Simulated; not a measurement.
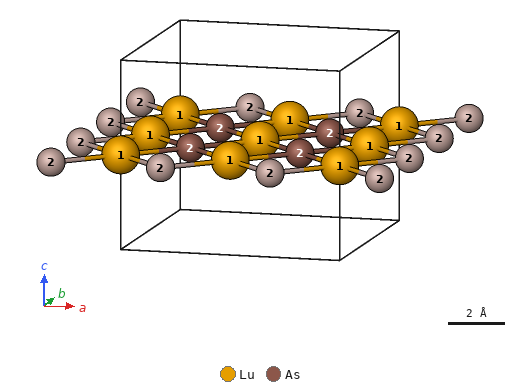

Fig. 1: The starting structure (ball-and-stick view of the 2 × 2 repeat of the cell, with the vacuum cut short, seen slightly off an axis; neighbours outside the cell are drawn fainter; atoms are numbered from 1 in the order of the input). Near neighbours in the crystal (not all of them lie inside the picture): Lu has 4 As at 2.92 Å; As has 4 Lu at 2.92 Å.

Geometry relaxation of LuAs

- system: LuAs (slab, 2 atoms in the cell)
- method: DFT, PBE, dispersion d3bjatm, plane waves, PAW, no spin polarisation

Figures and captions count atoms from 1; the log counts them from 0 in places.

## Input file
```yaml
crystal:
  lattice:
    - [4.1253732809, 0.0, 0.0]
    - [0.0, 4.1253732809, 0.0]
    - [0.0, 0.0, 28.0]
  atoms:
    - { symbol: Lu, position: [0.0, 0.0, 0.4999853793] }
    - { symbol: As, position: [0.5, 0.5, 0.5000146207] }
  periodic: [true, true, false]
basis:
  ecutwfc: 420
kpoints:
  mp_grid: { grid: [12, 12, 1] }
hamiltonian:
  xc: pbe
  dispersion: d3bjatm
scf:
  occupations: { method: gaussian, width: 0.1 }
output:
  forces: true
  eigenvalues: true
  stress: true
relax:
  adjacent_minimum: "off"
  f_tol: 0.01
  max_steps: 40
```

Command:
```bash
dft run input.yaml --threads 2 --pin off --max-ram 5632MiB --backend cpu --events-out ev --progress --plain --runs-dir out
```

## What the program printed
```
Warning: output.stress: scf.convergence.dr2_threshold = 1e-7 eV (the SCF's general default) is looser than the 2e-10 eV advised for a printed stress (1e-10 eV for each atom of the cell: 2). What an SCF threshold leaves in a stress goes as its square root, and in the free energy as the threshold itself, and one threshold admits the most on a small cell: of the crystals measured, under no hybrid functional and no lock of the moments, on runs that ended without the residual-converged pass, on stresses that held no estimate of that error, the worst erred by over 100 MPa in a component at 1e-7 eV an atom and by under 5 at 1e-10. Every solve of this run answers to scf.convergence.dr2_threshold, and the tensor of one is reported: a single SCF on the reported geometry and on this run's grids (its basis.xc_grid and basis.ecutrho_ratio typed), with scf.convergence.dr2_threshold at 2e-10 eV or tighter, prints it and tightens no other solve. Else set scf.convergence.dr2_threshold to 2e-10 eV or tighter. The threshold is an SCF's pass mark: one that does not reach it within its budget of iterations ends unconverged, or closes short of it on a stop that the run arms, and scf.convergence.dr2_threshold's page says what that costs each kind of run
Engine: dft, aarch64-unknown-linux-gnu
Pseudopotentials: kind: paw
Pseudopotential: Lu, paw, valence charge 25, recommended cutoff 420 eV (normal), Lu.paw
Pseudopotential: As, paw, valence charge 15, recommended cutoff 420 eV (normal), As.paw
Functional definition: PBE
  parameter kappa = 0.804
  parameter beta = 0.06672455060314922
  exchange = pbe_x(kappa = kappa, mu = beta*pi^2/3)
  correlation = pbe_c(beta = beta)
Crystal: 2 atoms, lattice volume = 476.524 Å³
Basis set: ecut = 420 eV, 9293 PW (Γ), exchange–correlation on 60×60×384 points (8 copies of the dense FFT grid, shifted against one another)
Bands: 24, of which v1, the nominal top of the filled ones, is band 20 counted from 1 (19 counted from 0)
Symmetry: 8 space group operations
Space group: P4mm (ITA 99), of the structure as read, at distance tolerance 7.8e-5 Å
k-points: 28 of 144
Non-local potential: Lu, projectors of the file, l = 0: 3, l = 1: 2, l = 2: 2, l = 3: 3
Non-local potential: As, projectors of the file, l = 0: 2, l = 1: 2, l = 2: 3, l = 3: 1
PAW form: soft (Blöchl's): semilocal exchange-correlation on the pseudo side does not see the compensation charge
PAW one-centre angular grid: Lu, 590 points (default); XC on 64 Gauss nodes
PAW one-centre angular grid: As, 590 points (default); XC on 64 Gauss nodes
Initial density: superposition of atomic densities (neutral atoms: chi_scale 0, normalization atom), corrected by the library's trained network
Initial wavefunctions: pseudopotential atomic-orbital guess
Functional: x = pbe(κ = 0.804, μ = 0.2195149727645171), c = pbe(β = 0.06672455060314922)
SCF iter   1: F=—  HF=-19589.695966 eV  |F-HF|=—  |Δ(HF+E_count)|=         —  Δρ=7.72e-4  dr2=3.16e-3  ethr=1.77e-3  ⟨swp⟩=9.0  Hψ=3858  notcnv=0
preconditioner: auto → Resta (q_TF=auto, 1.805 Å⁻¹)  ε∞=2.2  [insulator: Δε(μ)=0.257 eV  Ē_g=7.356 eV  σ=0.100 eV  W_gap=0.93  n_scr=52 (ndim 8)  ℏωp=8.0 eV  f_vac=0.825  D(μ)=0.05/eV (n_scr^D=0)  ε∞_Penn≈2.2  vacuum switching on, ρ_ref=3.9e-3 e/Å³]
SCF iter   2: F=—  HF=-19589.696102 eV  |F-HF|=—  |Δ(HF+E_count)|=   1.36e-4  Δρ=3.38e-4  dr2=6.53e-4  ethr=7.91e-6  ⟨swp⟩=3.3  Hψ=2026  notcnv=0
SCF iter   3: F=—  HF=-19589.696627 eV  |F-HF|=—  |Δ(HF+E_count)|=   5.26e-4  Δρ=1.81e-4  dr2=1.56e-4  ethr=1.63e-6  ⟨swp⟩=3.2  Hψ=1499  notcnv=0
SCF iter   4: F=—  HF=-19589.696552 eV  |F-HF|=—  |Δ(HF+E_count)|=   7.55e-5  Δρ=6.89e-5  dr2=2.54e-5  ethr=3.89e-7  ⟨swp⟩=3.6  Hψ=1737  notcnv=0
iter 5 did not close the SCF: its close was put off for the readings that it lacked (scf_convergence_deferred on its scf_iter line)
SCF iter   5: F=-19589.696555 eV  HF=-19589.696552 eV  |F-HF|=2.79e-6  |Δ(HF+E_count)|=   6.54e-7  Δρ=2.40e-5  dr2=2.31e-6  ethr=6.36e-8  ⟨swp⟩=2.5  Hψ=1135  notcnv=0
SCF iter   6: F=-19589.696556 eV  HF=-19589.696556 eV  |F-HF|=8.27e-8  |Δ(HF+E_count)|=   3.35e-6  Δρ=7.63e-6  dr2=1.95e-7  ethr=5.76e-9  ⟨swp⟩=8.8  Hψ=4660  notcnv=0
SCF 1 converged in 6 iterations: F = -19589.696556 eV  dr2 = 1.95e-7
  greatest PAW one-centre occupation: 0.999 electrons in one spin orbital (limit 2), on the As atom at site 1 (counted from 0), in its partial waves of l = 2
relax step   1: F+E_penalty+E_count = -19589.69655559 eV  Δ(F+E_penalty+E_count) = +0.000e0 eV  max|allowed force component| = 1.473e-3 eV/Å  Δτ_max = 0.0000 Å  (6 SCF iters, dr2 threshold 2.50e-6 eV, accepted)
Initial density: handed on by an earlier stage of this run
Initial wavefunctions: those handed on with the density
iter 1 solved again at ethr=4.84e-10 eV; its pass at ethr=3.10e-3 eV (dr2=1.93e-7 eV) is discarded
SCF iter   1: F=—  HF=-19589.696546 eV  |F-HF|=—  |Δ(HF+E_count)|=         —  Δρ=7.62e-6  dr2=1.93e-7  ethr=4.84e-10  ⟨swp⟩=1.0  Hψ=2017  notcnv=0
preconditioner: auto → Resta (q_TF=auto, 1.805 Å⁻¹)  ε∞=2.2  [insulator: Δε(μ)=0.277 eV  Ē_g=7.381 eV  σ=0.100 eV  W_gap=0.95  n_scr=52 (ndim 8)  ℏωp=8.0 eV  f_vac=0.825  D(μ)=0.04/eV (n_scr^D=0)  ε∞_Penn≈2.2  vacuum switching on, ρ_ref=4.0e-3 e/Å³]
SCF iter   2: F=-19589.696556 eV  HF=-19589.696556 eV  |F-HF|=1.72e-8  |Δ(HF+E_count)|=   1.02e-5  Δρ=2.65e-6  dr2=2.03e-8  ethr=2.50e-10  ⟨swp⟩=6.1  Hψ=4441  notcnv=0
SCF 2 converged in 2 iterations: F = -19589.696556 eV  dr2 = 2.03e-8
relax step   2: F+E_penalty+E_count = -19589.69655572 eV  Δ(F+E_penalty+E_count) = -1.215e-7 eV  max|allowed force component| = 1.454e-3 eV/Å  Δτ_max = 0.0000 Å  (2 SCF iters, accepted)
SCF converged after 2 iterations
Free energy (F): -19589.696556 eV
Harris-Foulkes:  -19589.696556 eV  (|F-HF|=1.72e-8)
Internal energy: -19589.696376 eV  (E = F + TS)
E sigma→0 (E₀):  -19589.696466 eV
Entropy (-TS):   -0.000179 eV (-0.090 meV/atom)
Fermi energy:    -3.623141 eV
--- Per-component energies (eV) ---
  E_band       = -892.845691
  E_kinetic    = 513.784202
  E_local      = -63187.359050  (includes V_loc(G=0)·N_el)
  E_nonlocal   = -94.029366
  E_hartree    = 30810.813624
  E_xc         = -294.270586
  E_vxc        = -333.296827  (∫ρ·V_xc dr)
  E_paw        = -9208.791295  (= ΣΔE_a)
  E_vpaw       = 586.429614  (= ΣTr[D̂ρ^β])
  E_aug_tail   = 0.000045  (compensation charges beyond the density's cutoff)
  E_ewald      = 21870.426222
  E_disp       = -0.270173  (pairwise vdW)
  E_smearing   = -0.000179  (= −TS)
  E_closure    = -0.000000  (closes the sum)
  Σ components = -19589.696556   (vs F -19589.696556, Δ=0.00e0)
--- Forces (eV/Å), atoms counted from 1 ---
  atom   1  Lu     0.00000000     0.00000000     0.00146383
  atom   2  As     0.00000000     0.00000000    -0.00144408
  max |Σ_I F_I| component: 1.98e-5 eV/Å
--- 2D stress c σ (N/m, compression-positive) ---
       -4.992973       0.000000       0.000000
        0.000000      -4.992973       0.000000
        0.000000       0.000000       0.000000
  P = ½ c Tr σ = -4.9930 N/m
--- Band table (eV; the first three rows and the last of 28) ---
  k-point 0: bands = ["-61.1472", "-38.1854", "-38.1762", "-38.1762", "-38.1756", "-38.1626", "-32.0709", "-31.6045", "-31.6045", "-13.9539", "-9.9346", "-9.9039", "-9.9039", "-9.8443", "-9.8281", "-9.7512", "-9.7512", "-5.2283", "-3.7843", "-3.7843", "-3.4978", "-3.3506", "-1.3520", "-1.2847"]
  k-point 1: bands = ["-61.1471", "-38.1855", "-38.1763", "-38.1762", "-38.1757", "-38.1626", "-32.0707", "-31.6075", "-31.6039", "-13.9102", "-9.9340", "-9.9037", "-9.9037", "-9.8440", "-9.8283", "-9.7512", "-9.7497", "-5.2241", "-4.5250", "-3.9951", "-3.3400", "-2.9380", "-1.3067", "-1.2673"]
  k-point 2: bands = ["-61.1470", "-38.1855", "-38.1763", "-38.1762", "-38.1760", "-38.1625", "-32.0701", "-31.6154", "-31.6021", "-13.7858", "-9.9326", "-9.9030", "-9.9030", "-9.8432", "-9.8288", "-9.7505", "-9.7455", "-5.4731", "-5.2138", "-4.4234", "-3.1552", "-2.4847", "-1.3401", "-1.2188"]
  k-point 27: bands = ["-61.1458", "-38.1851", "-38.1764", "-38.1764", "-38.1755", "-38.1611", "-32.0650", "-31.6406", "-31.6406", "-13.2458", "-9.9227", "-9.9149", "-9.9149", "-9.8395", "-9.8345", "-9.7346", "-9.7346", "-5.8059", "-5.8059", "-3.7753", "-2.6789", "-2.6522", "-2.6522", "-0.9303"]
--- Relaxed structure (2 steps of the walk, 2 accepted, 0 SCFs on fresh bases) ---
  F+E_penalty+E_count = -19589.69655572 eV   max|allowed force component| = 1.454e-3 eV/Å
  cell:  # Å, volume = 476.5237 Å³
    - [4.1253732809, 0.0, 0.0]
    - [0.0, 4.1253732809, 0.0]
    - [0.0, 0.0, 28.0]
  atoms:
    - { symbol: Lu, position: [0.0, 0.0, 0.4999853793] }
    - { symbol: As, position: [0.5, 0.5, 0.5000146207] }
```

## Trajectory as extended XYZ (Å, eV, eV/Å), 2 frames, from step=1 to step=2
```
2
Lattice="4.1254 0.0000 0.0000 0.0000 4.1254 0.0000 0.0000 0.0000 28.0000" Properties=species:S:1:pos:R:3:forces:R:3 step=1 energy=-19589.69656
Lu    0.0000    0.0000   13.9996    0.0000   0.0000   0.0014
As    2.0627    2.0627   14.0004    0.0000   0.0000  -0.0015
2
Lattice="4.1254 0.0000 0.0000 0.0000 4.1254 0.0000 0.0000 0.0000 28.0000" Properties=species:S:1:pos:R:3:forces:R:3 step=2 energy=-19589.69656
Lu    0.0000    0.0000   13.9996    0.0000   0.0000   0.0015
As    2.0627    2.0627   14.0004    0.0000   0.0000  -0.0014
```

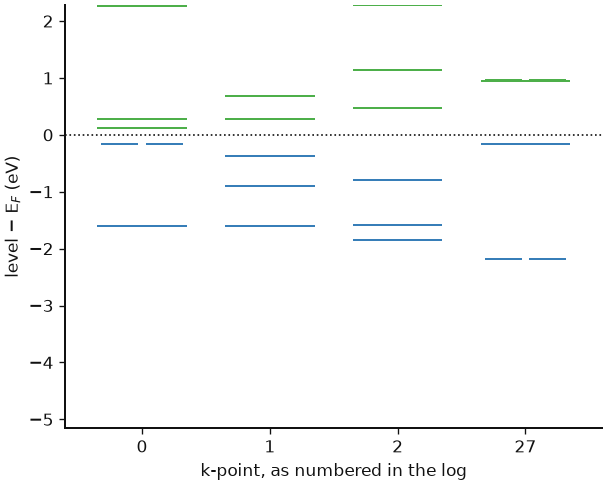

Fig. 2: Kohn–Sham levels near the Fermi level (dotted) at the few k-points that the log prints; levels within 0.02 eV of each other stand side by side. Among these points the highest filled and lowest empty levels are 0.28 eV apart, which is the gap on the mesh.

## Key numbers

| quantity | value |
| --- | --- |
| outcome | converged |
| electrons treated | 40 |
| free energy | −19589.6966 eV |
| Fermi energy | −3.623 eV |
| gap on the k-point mesh | 0.28 eV |
| final volume | 476.52 Å³ |
| largest force (length of the vector) at the end | 0.001 eV/Å |
| hardware | 2 threads of Arm Neoverse V2, 24 GiB of memory available, shared host |
| wall time | 29 s (CPU time 57 s) |
| peak memory | 0.72 GiB |

## Notes

Settings chosen away from the usual ones: hamiltonian.dispersion set to d3bjatm (from d3bj). The program warns: the SCF threshold is looser than advised for the printed stress.
